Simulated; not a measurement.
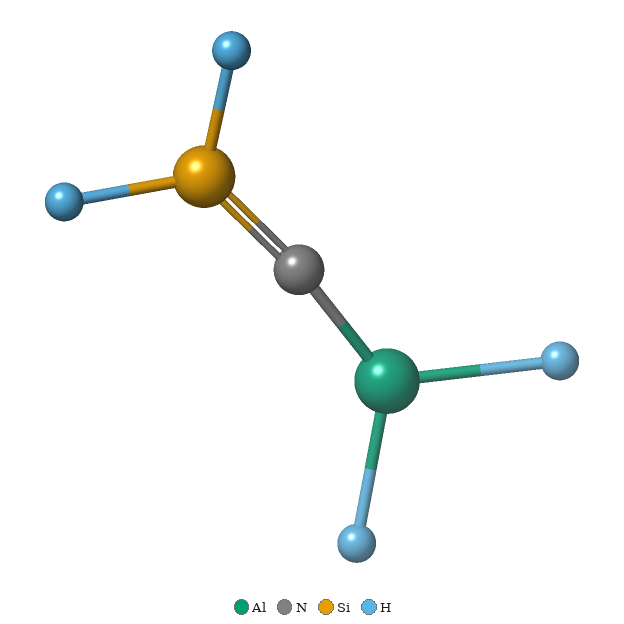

Geometry: atoms displaced at random (about 0.1 Å) from a stationary point of GFN2-xTB. Program: an electronic-structure code.

Compare dipole (D) at these levels: PBE-D4/def2-TZVPP; PBE0-D4/def2-TZVPP; RHF-CCSD(T) (frozen core)/def2-TZVPP; SPW92 (LDA)/def2-TZVPP; r2SCAN-D4/def2-TZVPP; r2SCAN0-D4/def2-TZVPP; ωB97M-V/def2-TZVPP.

```
                               level  dipole (D)
                   PBE-D4/def2-TZVPP        4.07
                  PBE0-D4/def2-TZVPP        4.34
RHF-CCSD(T) (frozen core)/def2-TZVPP        4.28
              SPW92 (LDA)/def2-TZVPP        4.05
                r2SCAN-D4/def2-TZVPP        4.29
               r2SCAN0-D4/def2-TZVPP        4.47
                  ωB97M-V/def2-TZVPP        4.49
```

Time and hardware: 7 timed runs behind this (inputs of 7 atoms) took 0.65 to 38 s of wall time each (median 1.7 s), on 4 threads (processor not recorded). The program was a development build.
